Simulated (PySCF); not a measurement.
**Two runs on C5H5NO**

System: C5H5NO (3-Hydroxypyridine).
Method of the first run: GIAO PBE0/pcSseg-1 NMR shielding, non-relativistic, IEF-PCM water (PySCF 2.14.0).

The geometry comes from this level: PBE0-D3(BJ)/def2-SVP. Text and figures count atoms from 1; the logs count them from 0 in places.

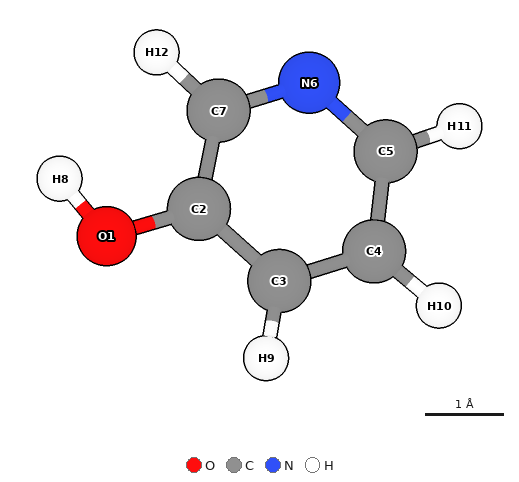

The structure (ball-and-stick view, seen at a tilt; atoms are numbered from 1 in the order of the input). Bond lengths as drawn: C–C 1.39 to 1.40 Å, C–H 1.09 to 1.10 Å, C–N 1.33 Å, C–O 1.35 Å and H–O 0.96 Å.

## The input, the first run
```
{"job": {"kind": "nmr", "xc": "PBE0", "basis": "pcSseg-1", "solvent": "water", "pop": false}, "charge": 0, "multiplicity": 1}
O      2.071063     0.560595    -0.336321
C      0.820646     0.116515    -0.111312
C     -0.260192     0.948337    -0.411774
C     -1.543673     0.472880    -0.172608
C     -1.706992    -0.809402     0.355384
N     -0.679189    -1.602324     0.641828
C      0.547289    -1.153117     0.415180
H      2.702756    -0.121498    -0.081858
H     -0.074623     1.942561    -0.823256
H     -2.414901     1.092989    -0.394473
H     -2.707906    -1.207644     0.552911
H      1.380907    -1.827549     0.659846
```

The first line tells a small driver script what to run in PySCF; the rest is the geometry in Å.

Command:
```bash
OMP_NUM_THREADS=1 python <driver script> task.json out
```

Hardware: 1 CPU thread, shared host.

## Output (the first run)
```
coarse grid: 10680 points
cycle   1  E = -323.0042108038  dE =  1.286e+00  |g| = 5.536e-01  |ddm| = 3.376e+00
cycle   2  E = -322.9642496191  dE =  3.996e-02  |g| = 7.438e-01  |ddm| = 1.022e+00
cycle   3  E = -323.0613093460  dE = -9.706e-02  |g| = 8.079e-02  |ddm| = 5.693e-01
cycle   4  E = -323.0625943677  dE = -1.285e-03  |g| = 2.750e-02  |ddm| = 7.507e-02
cycle   5  E = -323.0627643494  dE = -1.700e-04  |g| = 7.229e-03  |ddm| = 2.564e-02
cycle   6  E = -323.0627743910  dE = -1.004e-05  |g| = 3.327e-03  |ddm| = 8.765e-03
cycle   7  E = -323.0627769098  dE = -2.519e-06  |g| = 7.474e-04  |ddm| = 3.170e-03
final grid: 105104 points
cycle   8  E = -323.1117645076  dE = -2.273e-05  |g| = 8.965e-03  |ddm| = 3.134e-02
cycle   9  E = -323.1117491177  dE =  1.539e-05  |g| = 1.285e-02  |ddm| = 1.738e-02
cycle  10  E = -323.1117811562  dE = -3.204e-05  |g| = 1.166e-03  |ddm| = 1.004e-02
cycle  11  E = -323.1117814565  dE = -3.003e-07  |g| = 2.023e-04  |ddm| = 1.058e-03
cycle  12  E = -323.1117814624  dE = -5.895e-09  |g| = 1.283e-04  |ddm| = 2.628e-04
cycle  13  E = -323.1117814662  dE = -3.846e-09  |g| = 2.222e-05  |ddm| = 1.238e-04
cycle  14  E = -323.1117814663  dE = -9.015e-11  |g| = 6.727e-06  |ddm| = 1.870e-05
converged SCF energy = -323.1117814663

GIAO shielding tensors (ppm)
atom      isotropic    diamagn.    paramagn.     s11        s22        s33       span
  0 O      227.630     390.726    -163.096    181.322    247.232    254.337     73.015
  1 C       25.744     255.609    -229.865    -69.108     18.012    128.327    197.436
  2 C       57.079     251.951    -194.872    -33.497     33.848    170.887    204.384
  3 C       53.489     256.225    -202.736    -59.932     45.602    174.796    234.728
  4 C       37.919     251.810    -213.890    -67.484     33.217    148.025    215.509
  5 N      -83.148     332.744    -415.892   -374.645   -169.582    294.784    669.429
  6 C       43.563     253.668    -210.105    -44.307     43.366    131.630    175.936
  7 H       26.156      31.134      -4.978     17.886     24.141     36.442     18.556
  8 H       23.715      30.150      -6.434     20.286     23.698     27.161      6.876
  9 H       23.721      29.940      -6.220     20.963     23.377     26.822      5.859
 10 H       22.919      28.747      -5.828     19.194     23.383     26.181      6.986
 11 H       22.905      30.122      -7.217     18.840     22.769     27.107      8.267
```

For the second run the input was changed thus:
```diff
-"solvent": "water"
-"pop": false
+"solvent": "chloroform"
+"pop": true
```

Predict how the results change.

The total energy of the second run is 2.5 kcal/mol higher: the change of the electrostatic solvation energy at this fixed geometry, without cavity or dispersion terms. The dipole moment goes from 1.93 to 1.75 D. Of all shieldings, the largest change is that of N6, by −5.4 ppm. The number of SCF iterations is the same.

## Output (the second run)
```
coarse grid: 10680 points
cycle   1  E = -322.9986443911  dE =  1.292e+00  |g| = 5.588e-01  |ddm| = 3.376e+00
cycle   2  E = -322.9570406269  dE =  4.160e-02  |g| = 7.538e-01  |ddm| = 1.054e+00
cycle   3  E = -323.0571371746  dE = -1.001e-01  |g| = 8.323e-02  |ddm| = 5.904e-01
cycle   4  E = -323.0585045419  dE = -1.367e-03  |g| = 2.864e-02  |ddm| = 7.872e-02
cycle   5  E = -323.0586878050  dE = -1.833e-04  |g| = 7.619e-03  |ddm| = 2.750e-02
cycle   6  E = -323.0586987668  dE = -1.096e-05  |g| = 3.702e-03  |ddm| = 9.600e-03
cycle   7  E = -323.0587019255  dE = -3.159e-06  |g| = 8.294e-04  |ddm| = 3.661e-03
final grid: 105104 points
cycle   8  E = -323.1077248861  dE = -2.220e-05  |g| = 9.078e-03  |ddm| = 3.158e-02
cycle   9  E = -323.1077077513  dE =  1.713e-05  |g| = 1.322e-02  |ddm| = 1.807e-02
cycle  10  E = -323.1077419861  dE = -3.423e-05  |g| = 1.230e-03  |ddm| = 1.064e-02
cycle  11  E = -323.1077423253  dE = -3.393e-07  |g| = 2.469e-04  |ddm| = 1.177e-03
cycle  12  E = -323.1077423354  dE = -1.010e-08  |g| = 1.382e-04  |ddm| = 3.135e-04
cycle  13  E = -323.1077423399  dE = -4.478e-09  |g| = 2.257e-05  |ddm| = 1.343e-04
cycle  14  E = -323.1077423400  dE = -9.129e-11  |g| = 7.788e-06  |ddm| = 1.904e-05
converged SCF energy = -323.1077423400

GIAO shielding tensors (ppm)
atom      isotropic    diamagn.    paramagn.     s11        s22        s33       span
  0 O      227.569     390.173    -162.603    182.991    248.355    251.362     68.371
  1 C       26.146     255.952    -229.805    -68.638     18.621    128.455    197.093
  2 C       57.606     251.932    -194.326    -32.707     34.868    170.656    203.364
  3 C       53.983     256.481    -202.498    -59.310     46.999    174.260    233.570
  4 C       37.737     251.669    -213.932    -67.885     33.436    147.660    215.545
  5 N      -88.574     331.903    -420.477   -388.974   -171.132    294.384    683.357
  6 C       44.023     253.607    -209.584    -44.299     46.222    130.145    174.444
  7 H       26.538      31.351      -4.813     18.376     24.608     36.629     18.253
  8 H       23.805      30.237      -6.431     20.376     23.787     27.253      6.878
  9 H       23.840      30.068      -6.228     21.114     23.448     26.958      5.844
 10 H       22.923      28.751      -5.828     19.234     23.289     26.246      7.012
 11 H       22.989      30.248      -7.259     19.014     22.731     27.223      8.209
```

## The two runs side by side

| quantity | the first run | the second run |
| --- | --- | --- |
| outcome | converged | converged |
| total energy (hartree) | −323.111781 | −323.107742 |
| HOMO (eV) | −6.93 | −6.92 |
| LUMO (eV) | −0.85 | −0.83 |
| dipole moment (D) | 1.93 | 1.75 |
| shielding of C2 (ppm) | 25.7 | 26.1 |
| shielding of C3 (ppm) | 57.1 | 57.6 |
| shielding of C4 (ppm) | 53.5 | 54.0 |
| shielding of C5 (ppm) | 37.9 | 37.7 |
| shielding of N6 (ppm) | −83.1 | −88.6 |
| shielding of C7 (ppm) | 43.6 | 44.0 |
| shielding of H8 (ppm) | 26.2 | 26.5 |
| SCF iterations | 14 | 14 |
| basis functions | 144 | 144 |
| wall time (shared host) | 35 s | 42 s |
